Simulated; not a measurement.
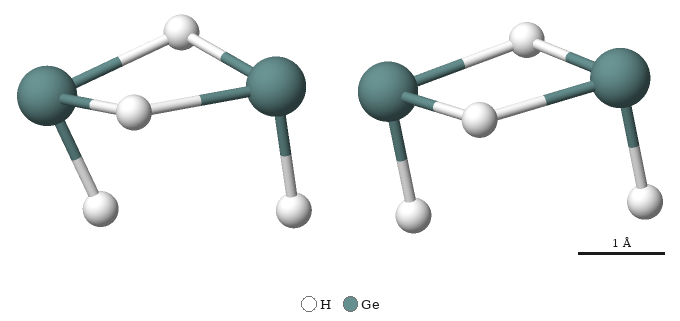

Two geometries of Ge$_{2}$H$_{4}$, drawn at one scale. One is the start of a relaxation, the other its converged end. The picture is a ball-and-stick view, seen from a free direction.

Method: UKS BLYP-D4/def2-SVPD. (collinear spin; force threshold 0.03 eV/Å; at most 50 steps)

Q: Which of the two is the end point?

A: The right one is the relaxed one. The run was meant to prepare an end point of a later path (reaction) calculation, from a guessed geometry; whether the relaxed structure still is that end point isn't judged here. The energy falls by 3.32 kcal/mol in 3 geometry steps. The largest force component goes from 0.79 to 0.023 eV/Å. The atom that moves furthest after the best rigid fit is an H atom (0.35 Å). By element the largest moves are H 0.35 Å, Ge 0.13 Å. Near-neighbour distances that change, for instance: Ge–H 1.537 → 1.609 Å, Ge–H 1.781 → 1.789 Å. Bond angles that change, for instance: H–Ge–H 86.0° → 92.0°, H–Ge–H 95.9° → 91.8°, Ge–H–Ge 103.7° → 106.1°.

The BLYP-D4/def2-SVPD relaxation behind this (6 atoms in its input) took 12 s of wall time on 4 threads of Arm Neoverse N1, with a peak memory of 0.19 GiB. The command was `dft run input.yaml --threads 4 --pin off --max-ram 5120MiB --backend cpu --events-out ev --progress --plain --runs-dir out`. The host was shared, and the program was a development build.
